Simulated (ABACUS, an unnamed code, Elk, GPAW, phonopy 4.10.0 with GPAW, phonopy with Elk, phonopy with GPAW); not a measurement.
**KZr (Pm-3m): frozen phonons in the unit cell**

Is this structure of KZr (Pm-3m) stable at the zone centre, and do the programs agree?

Method: DFT LDA, scalar-relativistic, plane waves, GPAW PAW setups (first level), in GPAW 26.7.0.

The structure was built from a prototype and need not be the compound's stable phase.

### Step 1. The structure

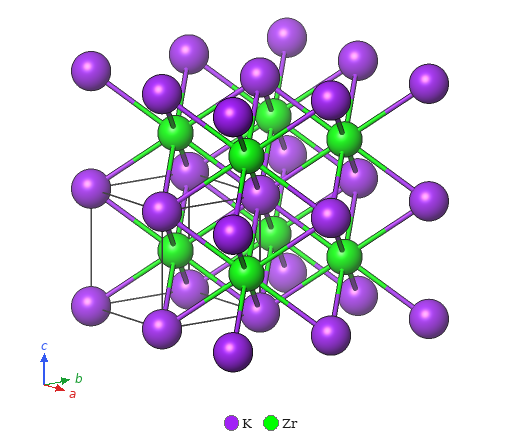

The cell as given, from a free direction (potassium purple, zirconium green). 2×2×2 cells are drawn. Some periodic images of atoms are drawn too.

### Step 2. A first look

A cheap run with smearing and empty bands tells whether the crystal has a gap, which sets the smearing width and the k meshes later on.

This step: DFT PBEsol, scalar-relativistic, plane waves, PAW; PAW set soft_1 (unnamed code).

input.yaml reads:

```yaml
crystal:
  lattice:
    - [4.49026703, 0.0, 0.0]
    - [0.0, 4.49026703, 0.0]
    - [0.0, 0.0, 4.49026703]
  atoms:
    - { symbol: K, position: [0.0, 0.0, 0.0] }
    - { symbol: Zr, position: [0.5, 0.5, 0.5] }
kpoints:
  mp_grid: { grid: [4, 4, 4] }
hamiltonian:
  xc: pbesol
  pseudopotentials: { kind: paw, paw: { folder: soft_1 }, xc_functional: pbe }
scf:
  occupations: { method: gaussian, width: 0.1 }
output:
  forces: true
  stress: true
  eigenvalues: true
```

On the command line:

```bash
dft run input.yaml --threads 2 --pin off --max-ram 5120MiB --backend cpu --events-out ev --progress --plain --runs-dir out
```

Numbers of over 12 decimals in the logs are rounded to 6 here.

Output:

```text
Engine: dft, x86_64-unknown-linux-gnu
Pseudopotentials: kind: paw
Pseudopotential: K, paw, valence charge 9, recommended cutoff 420 eV (normal), soft_1/K.paw
Pseudopotential: Zr, paw, valence charge 12, recommended cutoff 420 eV (normal), soft_1/Zr.paw
Functional definition: PBEsol
  exchange = pbesol_x
  correlation = pbesol_c
Crystal: 2 atoms, lattice volume = 90.535 Å³
Basis set: ecut = 420 eV, 1791 PW (Γ), exchange–correlation on 64×64×64 points (8 copies of the dense FFT grid, shifted against one another)
Bands: 15, of which v1, the nominal top of the filled ones, is band 11 counted from 1 (10 counted from 0)
Symmetry: 48 space group operations
Space group: Pm-3m (ITA 221), of the structure as read, at distance tolerance 4.5e-5 Å
k-points: 10 of 64
Non-local potential: K, projectors of the file, l = 0: 3, l = 1: 2, l = 2: 2
Non-local potential: Zr, projectors of the file, l = 0: 3, l = 1: 2, l = 2: 2, l = 3: 1
[...]
E_ewald      = -1301.358879
  E_core_change = 0.273606  (= ΣΔE_core)
  E_smearing   = -0.043616  (= −TS)
  E_closure    = -0.000000  (closes the sum)
  Σ components = -5640.805701   (vs F -5640.805701, Δ=0.00e0)
--- Forces (eV/Å), atoms counted from 1 ---
  atom   1  K     -0.00000000     0.00000000    -0.00000000
  atom   2  Zr     0.00000000     0.00000000     0.00000000
  max |Σ_I F_I| component: 2.38e-29 eV/Å
--- Stress (GPa, compression-positive) ---
       -4.387820       0.000000      -0.000000
        0.000000      -4.387820       0.000000
       -0.000000       0.000000      -4.387820
  P = ⅓ Tr σ = -4.3878 GPa (-43.878 kbar)
--- Band table (eV; the first three rows and the last of 10) ---
  k-point 0: bands = [... 7 lower, -9.3405, 1.2681, 3.9760, 3.9760, 5.3826, 5.3826, 5.3826, 9.2509]
  k-point 1: bands = [... 7 lower, -9.3381, 1.8119, 4.1205, 4.1335, 5.1864, 5.1864, 5.4330, 7.1302]
  k-point 2: bands = [... 7 lower, -9.3356, 2.7641, 3.9185, 4.2855, 5.0134, 5.0134, 5.4854, 5.9284]
  k-point 9: bands = [... 7 lower, -9.3969, 4.3123, 4.3123, 4.3123, 5.8766, 5.8766, 5.9517, 5.9517]
[key lines of the parts left out:]
SCF converged after 7 iterations
Free energy (F): -5640.805701 eV
Fermi energy:    4.495577 eV
```

Wall time 0.56 s (2 threads of AMD EPYC 7B13 (Zen 3), shared host); peak memory 0.35 GiB.

Numbers from this step:

| Quantity | Value |
| --- | --- |
| pressure | -4.388 GPa |
| volume per atom | 45.27 Å³ |
| gap on the k-mesh | 0 eV |

No gap opens on this mesh, so smearing is kept; the start stands at -4.4 GPa.

### Step 3. Relaxing the cell, ABACUS PBEsol

A level has its own equilibrium cell, which is sought here; levels that aren't relaxed below take the first one's cell. Plane waves with PseudoDojo NC potentials: the basis doesn't move with the atoms and converges with the cutoff.

This step: DFT PBEsol, scalar-relativistic, plane waves, PseudoDojo norm-conserving pseudopotentials (ABACUS 3.10.1).

relax.py reads:

```python
import os
import numpy as np
from ase.io import read, write
import re
import subprocess
from ase.calculators.calculator import Calculator, all_changes
from ase.data import atomic_masses, atomic_numbers
from ase.units import Bohr, GPa
from ase.constraints import FixSymmetry
from ase.optimize import BFGS
from ase.filters import FrechetCellFilter

INPUT = """INPUT_PARAMETERS
calculation scf
basis_type pw
dft_functional pbesol
ecutwfc 77.0
pseudo_dir ../pseudo
smearing_method fd
smearing_sigma 0.00735
scf_thr 1e-10
scf_nmax 200
mixing_type broyden
mixing_beta 0.5
symmetry 1
cal_force 1
cal_stress 1
"""
KPT = "K_POINTS\n0\nGamma\n10 10 10 0 0 0\n"


class Abacus(Calculator):
    implemented_properties = ['energy', 'free_energy', 'forces', 'stress']

    def calculate(self, atoms=None, properties=None, system_changes=all_changes):
        super().calculate(atoms, properties, system_changes)
        a, d = self.atoms, self.directory
        elements = list(dict.fromkeys(a.symbols))
        stru = 'ATOMIC_SPECIES\n' + ''.join(f'{e} {atomic_masses[atomic_numbers[e]]:.4f} {e}.upf\n' for e in elements)
        stru += f'\nLATTICE_CONSTANT\n{1 / Bohr:.10f}\n\nLATTICE_VECTORS\n' + ''.join('%.10f %.10f %.10f\n' % tuple(v) for v in a.cell)
        stru += '\nATOMIC_POSITIONS\nDirect\n'
        for e in elements:
            x = a.get_scaled_positions(wrap=False)[a.symbols == e]
            stru += f'\n{e}\n0.0\n{len(x)}\n' + ''.join('%.10f %.10f %.10f 1 1 1\n' % tuple(v) for v in x)
        os.makedirs(d, exist_ok=True)
        for name, text in (('INPUT', INPUT), ('KPT', KPT), ('STRU', stru)):
            open(f'{d}/{name}', 'w').write(text)
        subprocess.run('abacus > abacus.out', shell=True, cwd=d, check=True)
        log = open(f'{d}/OUT.ABACUS/running_scf.log').read()
        if 'convergence has not been achieved' in log:
            raise RuntimeError('SCF not converged')
        rows = lambda head, n, k: np.array([l.split()[-3:] for l in log.split(head)[-1].split('\n') if len(l.split()) == k and re.search(r'\d\.\d', l)][:n], float)
        self.results['energy'] = self.results['free_energy'] = float(re.findall(r'!FINAL_ETOT_IS\s+(\S+)', log)[-1])
        self.results['forces'] = rows('TOTAL-FORCE (eV/Angstrom)', len(a), 4)
        if 'TOTAL-STRESS' in log:
            self.results['stress'] = -rows('TOTAL-STRESS (KBAR)', 3, 3).flat[[0, 4, 8, 5, 2, 1]] * 0.1 * GPa


def calculator(label):
    return Abacus(directory=label)

atoms = read('POSCAR')
atoms.set_constraint(FixSymmetry(atoms, symprec=1e-3))
atoms.calc = calculator('relax')
opt = BFGS(FrechetCellFilter(atoms), trajectory='relax.traj')
if not opt.run(fmax=0.002, steps=80):
    raise RuntimeError('relaxation not converged')
print('cell', atoms.cell.cellpar().round(4), 'volume per atom', round(atoms.get_volume() / len(atoms), 4))
```

POSCAR reads:

```
K  Zr
 1.0000000000000000
     4.4902670300000000    0.0000000000000000    0.0000000000000000
     0.0000000000000000    4.4902670300000000    0.0000000000000000
     0.0000000000000000    0.0000000000000000    4.4902670300000000
 K   Zr 
   1   1
Direct
  0.0000000000000000  0.0000000000000000  0.0000000000000000
  0.5000000000000000  0.5000000000000000  0.5000000000000000
```

On the command line:

```bash
OMP_NUM_THREADS=2 python relax.py
```

Output:

```text
Info: Local MPI proc number: 1,OpenMP thread number: 2,Total thread number: 2,Local thread limit: 64
Info: Local MPI proc number: 1,OpenMP thread number: 2,Total thread number: 2,Local thread limit: 64
```

The run was cut off at its time limit.

The time allotted to this level ran out, so this level gives no phonons.

### Step 4. Relaxing the cell, GPAW LDA

A level has its own equilibrium cell, which is sought here; levels that aren't relaxed below take the first one's cell. Plane waves don't move with the atoms and converge with the cutoff; the PAW setups add fixed atomic parts.

This step: DFT LDA, scalar-relativistic, plane waves, GPAW PAW setups (GPAW 26.7.0).

relax.py reads:

```python
import os
import numpy as np
from ase.io import read, write
from gpaw import GPAW, PW, FermiDirac
from ase.constraints import FixSymmetry
from ase.optimize import BFGS
from ase.filters import FrechetCellFilter

def calculator(label):
    return GPAW(mode=PW(650), xc='LDA', kpts={'size': (10, 10, 10), 'gamma': True}, occupations=FermiDirac(0.1),
                convergence={'forces': 1e-4, 'density': 1e-7}, maxiter=200, txt=label + '.txt')

atoms = read('POSCAR')
atoms.set_constraint(FixSymmetry(atoms, symprec=1e-3))
atoms.calc = calculator('relax')
opt = BFGS(FrechetCellFilter(atoms), trajectory='relax.traj')
if not opt.run(fmax=0.002, steps=80):
    raise RuntimeError('relaxation not converged')
print('cell', atoms.cell.cellpar().round(4), 'volume per atom', round(atoms.get_volume() / len(atoms), 4))
```

POSCAR is that of step 3.

On the command line:

```bash
mpirun -n 2 gpaw python relax.py
```

Output:

```text
[clock times left out]
Step          Energy          fmax
BFGS:    0       -5.694189        1.440260
BFGS:    1       -5.781129        1.385760
BFGS:    2       -6.374122        0.483625
BFGS:    3       -6.407166        0.305596
BFGS:    4       -6.424795        0.026863
BFGS:    5       -6.424886        0.001264
cell [ 3.8849  3.8849  3.8849 90.     90.     90.    ] volume per atom 29.3163
cell [ 3.8849  3.8849  3.8849 90.     90.     90.    ] volume per atom 29.3163
```

Step by step:

| step | energy less that of the first step (eV) | volume (Å³) |
| --- | --- | --- |
| 1 | 0.0000 | 90.53 |
| 2 | -0.0869 | 87.78 |
| 3 | -0.6799 | 65.03 |
| 4 | -0.7130 | 55.37 |
| 5 | -0.7306 | 58.93 |
| 6 | -0.7307 | 58.63 |

| cell as run | before | after | change |
| --- | --- | --- | --- |
| a (Å) | 4.490 | 3.885 | -13.5 % |
| b (Å) | 4.490 | 3.885 | -13.5 % |
| c (Å) | 4.490 | 3.885 | -13.5 % |
| volume (Å³/atom) | 45.27 | 29.32 | -35.2 % |

Final coordinates:

```cif
data_structure
_symmetry_space_group_name_H-M 'P 1'
_symmetry_Int_Tables_number 1
_cell_length_a 3.8849
_cell_length_b 3.8849
_cell_length_c 3.8849
_cell_angle_alpha 90.000
_cell_angle_beta 90.000
_cell_angle_gamma 90.000
_cell_volume 58.63
loop_
_atom_site_label
_atom_site_type_symbol
_atom_site_fract_x
_atom_site_fract_y
_atom_site_fract_z
_atom_site_occupancy
K1 K 0.00000 0.00000 0.00000 1
Zr2 Zr 0.50000 0.50000 0.50000 1
```

Worked out from the results:

* volume per atom: 29.32 Å³

The cutoff is raised for this step, since the stress converges more slowly than the forces and a low one would shrink the cell.

### Step 5. Forces on displaced atoms, GPAW LDA (own cell)

At the zone centre all cells move alike, so single atoms of the unit cell are moved, by 0.01 Å along the few directions that symmetry leaves unlike.

forces.py reads:

```python
import os
import numpy as np
from ase.io import read, write
from gpaw import GPAW, PW, FermiDirac
from glob import glob
from ase.parallel import parprint, world

def calculator(label):
    return GPAW(mode=PW(500), xc='LDA', kpts={'size': (10, 10, 10), 'gamma': True}, occupations=FermiDirac(0.1),
                convergence={'forces': 1e-4, 'density': 1e-7}, maxiter=200, txt=label + '.txt')

forces = []
for name in sorted(glob('POSCAR-*')):
    atoms = read(name, format='vasp')
    atoms.calc = calculator(name.replace('POSCAR', 'disp'))
    forces.append(atoms.get_forces())
    parprint(name, 'energy', round(atoms.get_potential_energy(), 6), 'eV  largest force', round(float(abs(forces[-1]).max()), 5), 'eV/A', flush=True)
if world.rank == 0:
    np.save('forces.npy', np.array(forces))
```

POSCAR reads:

```
K  Zr
 1.0000000000000000
     3.8848966999999996    0.0000000000000000    0.0000000000000000
     0.0000000000000000    3.8848966999999996    0.0000000000000000
     0.0000000000000000    0.0000000000000000    3.8848966999999996
 K   Zr 
   1   1
Direct
  0.0000000000000000  0.0000000000000000  0.0000000000000000
  0.4999999999999999  0.4999999999999999  0.4999999999999999
```

displace.py reads:

```python
import phonopy
from phonopy.interface.calculator import read_crystal_structure, write_supercells_with_displacements

cell, info = read_crystal_structure('POSCAR', interface_mode='vasp')
ph = phonopy.Phonopy(cell, supercell_matrix=[1, 1, 1], primitive_matrix='P')
ph.generate_displacements(distance=0.01)
write_supercells_with_displacements('vasp', ph.supercell, ph.supercells_with_displacements)
ph.save('phonopy_disp.yaml')
print(len(ph.supercells_with_displacements), 'displaced supercells of', len(ph.supercell), 'atoms')
```

On the command line:

```bash
python displace.py
mpirun -n 2 gpaw python forces.py
```

Output:

```text
POSCAR-001 energy -6.360302 eV  largest force 0.02289 eV/A
POSCAR-002 energy -6.360302 eV  largest force 0.02289 eV/A
```

Worked out from the results:

```yaml
net_force_left_over_by_displaced_cell: 0, 0 eV/Å
```

The largest force component is 0.023 eV/Å.

### Step 6. From forces to phonons, GPAW LDA (own cell)

Forces over shifts give the constants, symmetry fills in the rest, and the drift of the forces is removed so that the acoustic modes vanish at Γ.

phonons.py reads:

```python
import numpy as np
import phonopy

ph = phonopy.load('phonopy_disp.yaml', produce_fc=False, is_nac=False)
f = np.load('forces.npy')
ph.forces = f - f.mean(axis=1, keepdims=True)
ph.produce_force_constants()
ph.symmetrize_force_constants()
ph.run_qpoints([[0, 0, 0]])
print('THz', np.round(ph.qpoints.frequencies[0], 3))
ph.set_irreps([0, 0, 0], degeneracy_tolerance=0.05)
ph.show_irreps()
```

On the command line:

```bash
python phonons.py
```

Output:

```text
THz [-0.     0.     0.     4.521  4.521  4.521]

-------------------------------
  Irreducible representations
-------------------------------
q-point: [0. 0. 0.]
Point group: m-3m
Point group at q-point: m-3m

Original rotation matrices:

     1         2         3         4         5         6
 --------  --------  --------  --------  --------  --------
  1  0  0  -1  0  0   0 -1  0   0  1  0  -1  0  0   1  0  0
  0  1  0   0 -1  0   1  0  0  -1  0  0   0 -1  0   0  1  0
  0  0  1   0  0 -1   0  0  1   0  0 -1   0  0  1   0  0 -1

     7         8         9        10        11        12
 --------  --------  --------  --------  --------  --------
  0  1  0   0 -1  0   1  0  0  -1  0  0   0 -1  0   0  1  0
 -1  0  0   1  0  0   0 -1  0   0  1  0  -1  0  0   1  0  0
  0  0  1   0  0 -1   0  0 -1   0  0  1   0  0 -1   0  0  1

    13        14        15        16        17        18
 --------  --------  --------  --------  --------  --------
 -1  0  0   1  0  0   0  1  0   0 -1  0   0  0  1   0  0 -1
  0  1  0   0 -1  0   1  0  0  -1  0  0   1  0  0  -1  0  0
  0  0 -1   0  0  1   0  0 -1   0  0  1   0  1  0   0 -1  0

    19        20        21        22        23        24
 --------  --------  --------  --------  --------  --------
  0  0  1   0  0 -1   0  0  1   0  0 -1   0  0  1   0  0 -1
  0 -1  0   0  1  0  -1  0  0   1  0  0   0  1  0   0 -1  0
  1  0  0  -1  0  0   0 -1  0   0  1  0  -1  0  0   1  0  0

    25        26        27        28        29        30
 --------  --------  --------  --------  --------  --------
  0  0 -1   0  0  1   0  0 -1   0  0  1   0  0 -1   0  0  1
  1  0  0  -1  0  0   0 -1  0   0  1  0  -1  0  0   1  0  0
  0 -1  0   0  1  0  -1  0  0   1  0  0   0  1  0   0 -1  0

    31        32        33        34        35        36
 --------  --------  --------  --------  --------  --------
  0  0 -1   0  0  1   0  1  0   0 -1  0   1  0  0  -1  0  0
[...]
37        38        39        40        41        42
 --------  --------  --------  --------  --------  --------
[...]
43        44        45        46        47        48
 --------  --------  --------  --------  --------  --------
[...]
Transformation matrix:

 1.000  0.000  0.000
 0.000  1.000  0.000
 0.000  0.000  1.000

Rotation matrices after transformation matrix:

     E         i        C4        S4       C4^2       sgh
 --------  --------  --------  --------  --------  --------
[...]
C4        S4       C4^2       sgh       C2        sgd
 --------  --------  --------  --------  --------  --------
[...]
C4^2       sgh       C2        sgd       C3        S6
 --------  --------  --------  --------  --------  --------
[...]
C2        sgd       C3        S6        C4        S4
 --------  --------  --------  --------  --------  --------
[...]
C3        S6        C2        sgd       C3        S6
 --------  --------  --------  --------  --------  --------
[...]
C4        S4        C3        S6        C4        S4
 --------  --------  --------  --------  --------  --------
[...]
0  1  0   0 -1  0   0  0  1   0  0 -1   0  0  1   0  0 -1
  1  0  0  -1  0  0   1  0  0  -1  0  0   0 -1  0   0  1  0

    C3        S6        C2        sgd       C3        S6
 --------  --------  --------  --------  --------  --------
  0 -1  0   0  1  0  -1  0  0   1  0  0   0 -1  0   0  1  0
  0  0  1   0  0 -1   0  0  1   0  0 -1   0  0 -1   0  0  1
 -1  0  0   1  0  0   0  1  0   0 -1  0   1  0  0  -1  0  0

    C2        sgd       C3        S6        C4        S4
 --------  --------  --------  --------  --------  --------
 -1  0  0   1  0  0   0  1  0   0 -1  0   1  0  0  -1  0  0
  0  0 -1   0  0  1   0  0 -1   0  0  1   0  0 -1   0  0  1
  0 -1  0   0  1  0  -1  0  0   1  0  0   0  1  0   0 -1  0

Character table:

  1 (  -0.000): T1u
    ( 3,   0.0) ( 3, 180.0) ( 1,   0.0) ( 1, 180.0) ( 1, 180.0) ( 1,   0.0)
    ( 1,   0.0) ( 1, 180.0) ( 1, 180.0) ( 1,   0.0) ( 1, 180.0) ( 1,   0.0)
    ( 1, 180.0) ( 1,   0.0) ( 1, 180.0) ( 1,   0.0) ( 0,   0.0) ( 0,   0.0)
    ( 1, 180.0) ( 1,   0.0) ( 0,   0.0) ( 0,   0.0) ( 1,   0.0) ( 1, 180.0)
    ( 0,   0.0) ( 0,   0.0) ( 1, 180.0) ( 1,   0.0) ( 0,   0.0) ( 0,   0.0)
    ( 1,   0.0) ( 1, 180.0) ( 0,   0.0) ( 0,   0.0) ( 1,   0.0) ( 1, 180.0)
    ( 0,   0.0) ( 0,   0.0) ( 1, 180.0) ( 1,   0.0) ( 0,   0.0) ( 0,   0.0)
    ( 1, 180.0) ( 1,   0.0) ( 0,   0.0) ( 0,   0.0) ( 1,   0.0) ( 1, 180.0)

  4 (   4.521): T1u
    ( 3,   0.0) ( 3, 180.0) ( 1,   0.0) ( 1, 180.0) ( 1, 180.0) ( 1,   0.0)
    ( 1,   0.0) ( 1, 180.0) ( 1, 180.0) ( 1,   0.0) ( 1, 180.0) ( 1,   0.0)
    ( 1, 180.0) ( 1,   0.0) ( 1, 180.0) ( 1,   0.0) ( 0,   0.0) ( 0,   0.0)
    ( 1, 180.0) ( 1,   0.0) ( 0,   0.0) ( 0,   0.0) ( 1,   0.0) ( 1, 180.0)
    ( 0,   0.0) ( 0,   0.0) ( 1, 180.0) ( 1,   0.0) ( 0,   0.0) ( 0,   0.0)
    ( 1,   0.0) ( 1, 180.0) ( 0,   0.0) ( 0,   0.0) ( 1,   0.0) ( 1, 180.0)
    ( 0,   0.0) ( 0,   0.0) ( 1, 180.0) ( 1,   0.0) ( 0,   0.0) ( 0,   0.0)
    ( 1, 180.0) ( 1,   0.0) ( 0,   0.0) ( 0,   0.0) ( 1,   0.0) ( 1, 180.0)
```

Numbers from this step:

| Item | Value |
| --- | --- |
| highest optical zone-centre mode (no LO-TO term) | 150.8 cm⁻¹ |
| lowest optical zone-centre mode | 150.8 cm⁻¹ |

No LO-TO term; unit eigenvectors of the mass-weighted matrix. Modes at Γ, with each element's share of the kinetic energy:

| mode | frequency (cm⁻¹) | symmetry | K % | Zr % |
| --- | --- | --- | --- | --- |
| 1 | 0.0 | T1u | 30 | 70 |
| 2 | 0.0 | T1u | 30 | 70 |
| 3 | 0.0 | T1u | 30 | 70 |
| 4 | 150.8 | T1u | 70 | 30 |
| 5 | 150.8 | T1u | 70 | 30 |
| 6 | 150.8 | T1u | 70 | 30 |

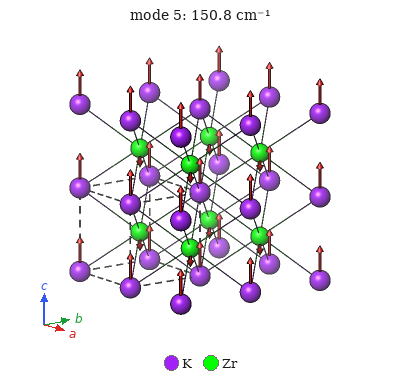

Displacement patterns of mode 5 at Γ; arrows are exaggerated. 2×2×2 cells are drawn. Some periodic images of atoms are drawn too.

The lowest optical mode at Γ lies at 151 cm⁻¹.

### Step 7. Displaced cells, Elk PBEsol

An all-electron basis needs no pseudopotential; its forces carry a basis error. Each shift is made both ways, which removes forces left at rest.

This step: DFT PBEsol, all-electron LAPW, scalar-relativistic valence (Elk 11.2.3 (patched)).

forces.py reads:

```python
import os
import numpy as np
from ase.io import read, write
from ase.calculators.elk import ELK, ElkProfile
from glob import glob

def calculator(label):
    return ELK(profile=ElkProfile(command='elk', sppath=os.path.abspath('species') + '/'), directory=label, tasks=[0], xctype=22, ngridk=np.array((12, 12, 12)),
               rgkmax=7.5, gmaxvr=14.0, lmaxo=8, lmaxapw=10, stype=3, swidth=0.00367, epspot=1e-8, epsengy=1e-6, maxscl=200, mixtype=3, nempty=6)

forces = []
for name in sorted(glob('POSCAR-*')):
    atoms = read(name, format='vasp')
    atoms.calc = calculator(name.replace('POSCAR', 'disp'))
    forces.append(atoms.get_forces())
    print(name, 'energy', round(atoms.get_potential_energy(), 6), 'eV  largest force', round(float(abs(forces[-1]).max()), 5), 'eV/A', flush=True)
np.save('forces.npy', np.array(forces))
```

POSCAR is that of step 5.

Edit displace.py of step 5 so:

```diff
@@ -5,3 +5,3 @@
 ph = phonopy.Phonopy(cell, supercell_matrix=[1, 1, 1], primitive_matrix='P')
-ph.generate_displacements(distance=0.01)
+ph.generate_displacements(distance=0.03, is_plusminus=True)
 write_supercells_with_displacements('vasp', ph.supercell, ph.supercells_with_displacements)
```

On the command line:

```bash
python displace.py
OMP_NUM_THREADS=2 python forces.py
```

Output:

```text
POSCAR-001 energy -114244.071269 eV  largest force 0.07458 eV/A
POSCAR-002 energy -114244.071271 eV  largest force 0.07395 eV/A
POSCAR-003 energy -114244.071271 eV  largest force 0.07395 eV/A
POSCAR-004 energy -114244.071269 eV  largest force 0.07458 eV/A
```

Worked out from the results:

```yaml
net_force_left_over_by_displaced_cell: 0, 0, 0, 0 eV/Å
```

The largest force component is 0.075 eV/Å.

(Continued in part 2 of 2.)

[Host names and launcher messages were left out of these logs when they were recorded.]

[Logs are printed without paths, hosts, clocks, repeated set-up lines and the standing remarks that a program may print on its own settings, such as how far it seeks lower states.]

[Hosts, paths, dates, database ids (printed as entryN), source tags and the programs' standing remarks are cut or masked in the printed files.]
